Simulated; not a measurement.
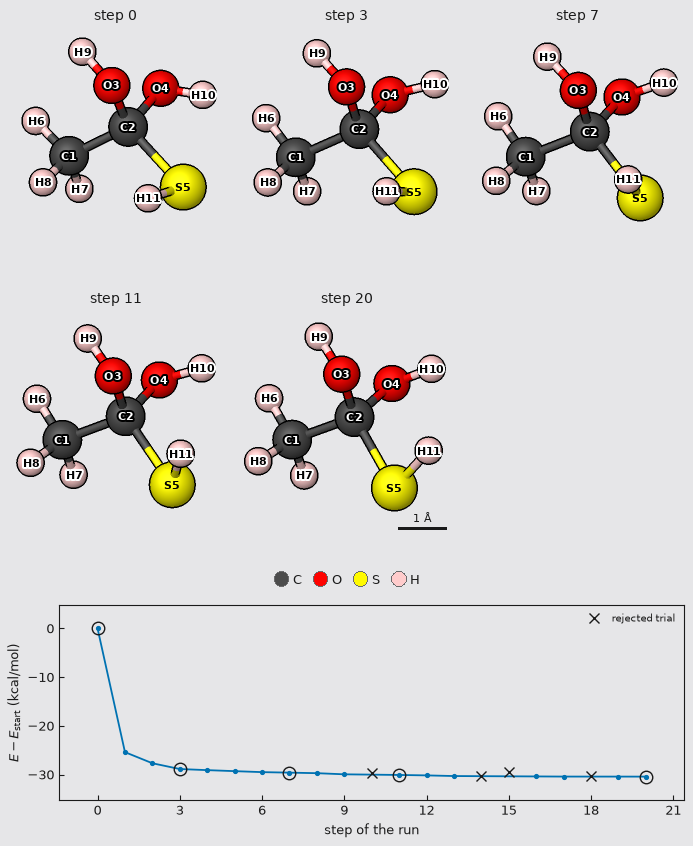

Frames of a relaxation of C2H6O2S, marked on the history of the run. Style: ball-and-stick. Shown at a tilt.

The run prepares the start of a later molecular dynamics calculation, from a guessed geometry.

Theory: RKS PBE/STO-3G.

Input file:
```yaml
crystal:
  periodic: [false, false, false]
  atoms:
    - { symbol: C, position_ang: [-0.9596, 0.414, 0.3906] }
    - { symbol: C, position_ang: [0.3325, -0.0354, -0.1367] }
    - { symbol: O, position_ang: [0.878, -0.9245, 0.7737] }
    - { symbol: O, position_ang: [1.2926, 1.065, -0.2668] }
    - { symbol: S, position_ang: [0.1492, -0.8479, -1.7526] }
    - { symbol: H, position_ang: [-0.8828, 0.9818, 1.3421] }
    - { symbol: H, position_ang: [-1.4358, 1.1912, -0.2962] }
    - { symbol: H, position_ang: [-1.6683, -0.351, 0.5403] }
    - { symbol: H, position_ang: [0.9935, -0.3948, 1.6499] }
    - { symbol: H, position_ang: [1.7621, 0.8081, -1.0089] }
    - { symbol: H, position_ang: [-0.3959, -1.9636, -1.2149] }
basis:
  gaussian: { orbitals: STO-3G }
hamiltonian:
  xc: pbe
relax:
  f_tol: 0.02
  max_steps: 40
output:
  orbitals: {}
```

Run as
```bash
dft run input.yaml --threads 1 --pin off --max-ram 2048MiB --backend cpu --events-out ev --progress --plain --runs-dir out
```

> Describe the path.

The energy falls by 30.4 kcal/mol in 16 accepted moves (20 points after the start). The largest force component goes from 6.3 to 0.012 eV/Å. The line search rejected the trial steps at points 10, 14, 15, 18 of the run, counted from 0. The forces were under the threshold at step 17 (counted from 0), but the run went on from there. The atom that moves furthest after the best rigid fit is H11 (1.22 Å). By element the largest moves are H 1.22 Å, S 0.58 Å, C 0.27 Å, O 0.26 Å. Near-neighbour distances that change, for instance: O4–H10 0.915 → 1.040 Å, C1–C2 1.466 → 1.577 Å, C2–O3 1.385 → 1.481 Å, C1–H8 1.054 → 1.106 Å. Among the angles between lasting bonds that change: C1–C2–O4 112.3° → 104.3°, H6–C1–H7 101.3° → 108.4°, O4–C2–S5 108.8° → 115.3°. Among other motions, groups turn about C2–S5 by about 85°, C2–O4 by about 40°. From step 0 to 3: H11 moves most (0.27 Å), energy −28.9 kcal/mol. From step 3 to 7: H11 moves most (0.33 Å), energy −0.74 kcal/mol. From step 7 to 11: H11 moves most (0.36 Å), energy −0.48 kcal/mol. From step 11 to 20: H11 moves most (0.41 Å), energy −0.34 kcal/mol.

```json
{"step": "0", "E − E(0), kcal/mol": "0.00", "largest force component, eV/Å": "6.2595", "note": ""}
{"step": "1", "E − E(0), kcal/mol": "-25.39", "largest force component, eV/Å": "1.2436", "note": ""}
{"step": "2", "E − E(0), kcal/mol": "-27.67", "largest force component, eV/Å": "0.5968", "note": ""}
{"step": "3", "E − E(0), kcal/mol": "-28.86", "largest force component, eV/Å": "0.3586", "note": ""}
{"step": "4", "E − E(0), kcal/mol": "-29.08", "largest force component, eV/Å": "0.4516", "note": ""}
{"step": "5", "E − E(0), kcal/mol": "-29.29", "largest force component, eV/Å": "0.2631", "note": ""}
{"step": "6", "E − E(0), kcal/mol": "-29.49", "largest force component, eV/Å": "0.1388", "note": ""}
{"step": "7", "E − E(0), kcal/mol": "-29.60", "largest force component, eV/Å": "0.1127", "note": ""}
{"step": "8", "E − E(0), kcal/mol": "-29.71", "largest force component, eV/Å": "0.2061", "note": ""}
{"step": "9", "E − E(0), kcal/mol": "-29.94", "largest force component, eV/Å": "0.2385", "note": ""}
{"step": "10", "E − E(0), kcal/mol": "-29.77", "largest force component, eV/Å": "0.7496", "note": "rejected"}
{"step": "11", "E − E(0), kcal/mol": "-30.07", "largest force component, eV/Å": "0.1191", "note": ""}
{"step": "12", "E − E(0), kcal/mol": "-30.16", "largest force component, eV/Å": "0.1190", "note": ""}
{"step": "13", "E − E(0), kcal/mol": "-30.30", "largest force component, eV/Å": "0.1461", "note": ""}
{"step": "14", "E − E(0), kcal/mol": "-30.27", "largest force component, eV/Å": "0.2342", "note": "rejected"}
{"step": "15", "E − E(0), kcal/mol": "-29.48", "largest force component, eV/Å": "0.5289", "note": "rejected"}
{"step": "16", "E − E(0), kcal/mol": "-30.38", "largest force component, eV/Å": "0.0465", "note": ""}
{"step": "17", "E − E(0), kcal/mol": "-30.40", "largest force component, eV/Å": "0.0152", "note": ""}
{"step": "18", "E − E(0), kcal/mol": "-30.35", "largest force component, eV/Å": "0.3203", "note": "rejected"}
{"step": "19", "E − E(0), kcal/mol": "-30.41", "largest force component, eV/Å": "0.0797", "note": ""}
{"step": "20", "E − E(0), kcal/mol": "-30.41", "largest force component, eV/Å": "0.0116", "note": ""}
```

Limits of the set-up: STO-3G is a minimal basis, so the numbers are rough.

Timing: the PBE/STO-3G relaxation behind this (11 atoms in its input) took 52 s (wall time) on one thread of Arm Neoverse V1. The host was shared, and the program was a development build.
